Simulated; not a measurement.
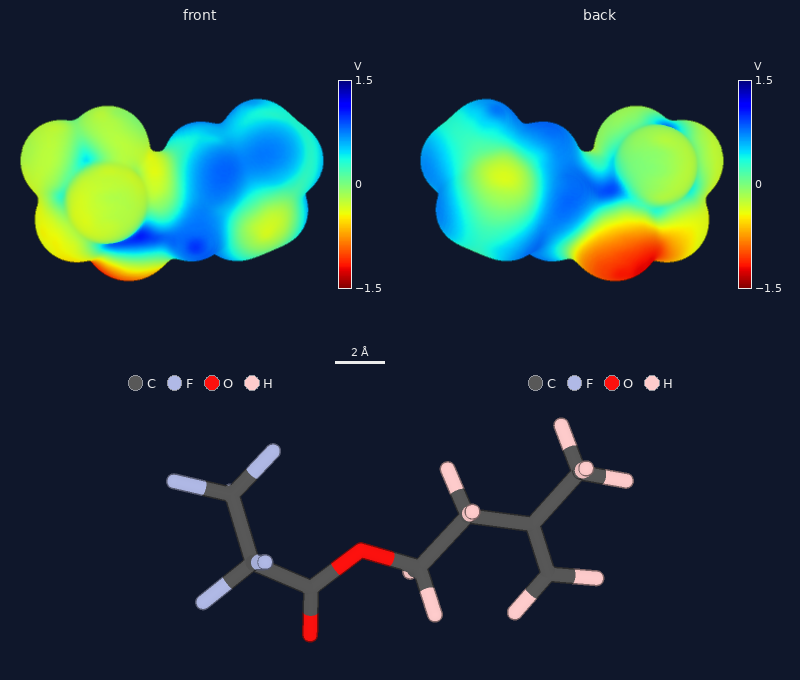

Figure 1: C₈H₉F₅O₂ (SMILES C=C(C)CCOC(=O)C(F)(F)C(F)(F)F). The molecular electrostatic potential painted on the density surface at 0.001 e/bohr³, seen from the front and from behind; red is negative and blue positive. The bare structure is drawn below in the same view.

Geometry: PBE-D3(BJ)/def2-SVP.

Computed with an electronic-structure code, isolated molecule in a Gaussian basis; Kohn-Sham density functional theory, functional PBE0.

```xyz
24

C    -3.0495   -1.3381    0.0502
C    -2.6664   -0.0448    0.0866
C    -3.6549    1.0751    0.2851
C    -1.2306    0.4049   -0.0656
C    -0.2132   -0.7005   -0.2668
C     2.1357   -0.8978   -0.4662
C     3.4434   -0.0657   -0.5754
C     3.7006    0.8410    0.6648
F     4.4848   -0.9159   -0.6927
F     3.3913    0.7283   -1.6806
F     4.9607    1.3003    0.6550
F     2.8606    1.8862    0.6793
F     3.5111    0.1164    1.7883
O     1.0868   -0.0703   -0.3824
O     2.1077   -2.1059   -0.4669
H    -4.1092   -1.6140    0.1651
H    -2.3409   -2.1675   -0.0937
H    -3.6302    1.7849   -0.5700
H    -3.4062    1.6704    1.1903
H    -4.6896    0.6978    0.3922
H    -0.9381    1.0012    0.8280
H    -1.1608    1.1173   -0.9182
H    -0.4051   -1.2885   -1.1883
H    -0.1880   -1.4147    0.5819
```

Where is the surface potential most negative and most positive?

Answer. The most negative region (about −1.2 V) lies over O15, the most positive (about +0.9 V) over C6 and H23. O15 is a likely acceptor of a hydrogen bond.

Run time: the run behind this (24 atoms in its input) took 9.3 s of wall time on 8 threads of Intel Xeon 6975P-C (Granite Rapids). Command: `dft run input.yaml --threads 8 --pin off --max-ram 13920MiB --events-out events.jsonl --progress --plain --runs-dir runs`. The host was shared, and the program was a development build.
